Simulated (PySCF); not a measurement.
Frequency calculation, with input and output: CuF

CuF, SMILES [F][Cu], computed with PBE0/pcSseg-2 displacements along normal modes, gas phase (PySCF 2.14.0).

The input sets isotopic masses.

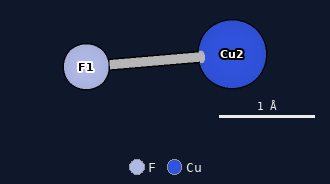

The structure as given in the input (ball-and-stick view, seen at a tilt; atoms are numbered from 1 in the order of the input). Sticks mark near contacts. Bond lengths as drawn: Cu–F 1.76 Å.

Input
```
{"job": {"xc": "PBE0", "basis": "pcSseg-2", "grid": 2, "temperatures": [350, 700], "kind": "vib", "mass_numbers": [19, 63]}, "charge": 0, "multiplicity": 1}
F      0.886507    -0.012249    -0.010547
Cu    -0.875480     0.017322    -0.046048
```

The first line tells a small driver script what to run in PySCF; the rest is the geometry in Å.

Launched with:
```bash
OMP_NUM_THREADS=1 python <driver script> task.json out
```

Output
```
mode    cm-1    km/mol   phi_rrr   E(+)/cm-1  E(-)/cm-1
  1    604.66    55.66    -211.6     101.57     116.75
```

Key numbers

- outcome: converged
- wavenumbers, lowest and highest: 605 cm⁻¹
- hardware: 1 CPU thread, shared host
- wall time: 7.3 s
- peak memory: 0.48 GiB

Hardware: one thread of Intel Xeon at 2.8 GHz. The machine was shared with other jobs.
